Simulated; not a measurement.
```sh
dft run in.yaml --threads 2 --pin off --events-out ev --progress --plain --max-ram 4352MiB
```

```yaml
crystal:
  periodic: [false, false, false]
  atoms:
    - {symbol: C, position_ang: [-0.194743, -2.433431, 1.508730]}
    - {symbol: Si, position_ang: [1.059787, -1.334909, 1.310369]}
    - {symbol: O, position_ang: [0.801799, -0.066749, 0.202388]}
    - {symbol: Si, position_ang: [-0.028923, 0.754152, -0.829254]}
    - {symbol: H, position_ang: [-1.401126, 0.329906, -1.147455]}
    - {symbol: H, position_ang: [-0.450818, -3.330865, 2.062386]}
    - {symbol: H, position_ang: [0.629611, 1.922652, -1.426312]}
basis:
  gaussian: {orbitals: def2-TZVPP}
total_charge: 1
hamiltonian: {xc: {name: B3LYP}, dispersion: d4}
```

Work out the structure from the coordinates.

It has 7 atoms: 1 carbon, 3 hydrogen, 1 oxygen and 2 silicon (CH₃OSi₂⁺). All atoms lie on one plane. Coordination: 1 C bent; 1 Si bent; 1 O bent; 1 Si trigonal planar.

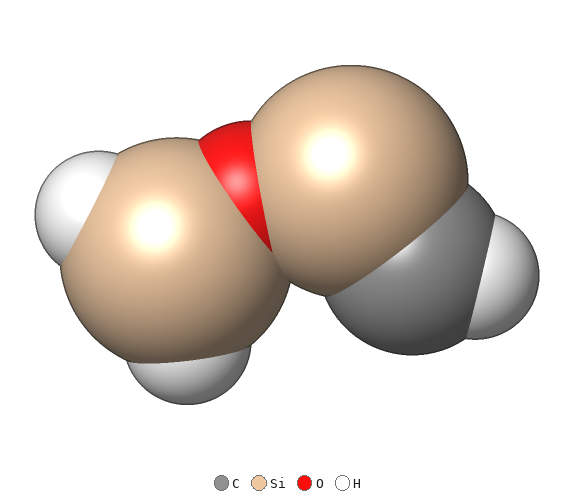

Run time: the B3LYP-D4/def2-TZVPP run behind this (7 atoms in its input) took 2.8 s of wall time on 2 threads of Arm Neoverse V2. The host was shared, so the time is rough. The program was a development build.
